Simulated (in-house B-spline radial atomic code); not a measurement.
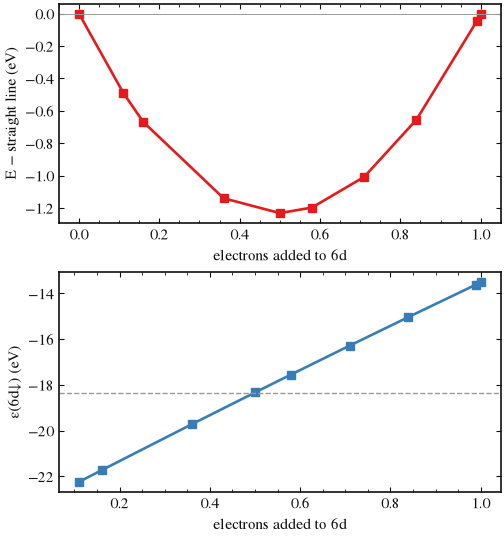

Method: scalar-relativistic (spin-free one-electron X2C) OLYP, spin-polarised, spherical fractional occupations, Fermi nucleus, basis-set limit; computed with an in-house B-spline radial code. The occupation of the 6d shell is varied from Mt²⁺ ([Rn] 5f14 6d5 7s2 (high spin)) to Mt⁺ ([Rn] 5f14 6d6 7s2 (high spin)), with spherical fractional occupations. The plot shows the total energy less the straight line between the end points, and the eigenvalue of 6d↓ (the dashed line is minus the energy to take the whole electron out).

What does the shape say about the method?

The curve is convex (below the straight line), with the largest deviation among the points computed, −1.23 eV, at 0.5. The end points differ by 18.4 eV, the energy to take the electron out. The eigenvalue, which is the slope of the energy (Janak's theorem), moves from −22.2 eV at 0.11 to −13.5 eV at 1; for a straight line it would stay constant, and a parabola would sag by an eighth of this change, scaled to a whole electron, 1.23 eV. Convexity is the mark of the delocalisation error, which puts fractional charges too low; for p, d and f shells the spherical spreading of the fraction adds to it.

Cost: 10 timed runs behind this took 0.24 to 0.34 s of wall time each (median 0.25 s), on one thread (processor not recorded).
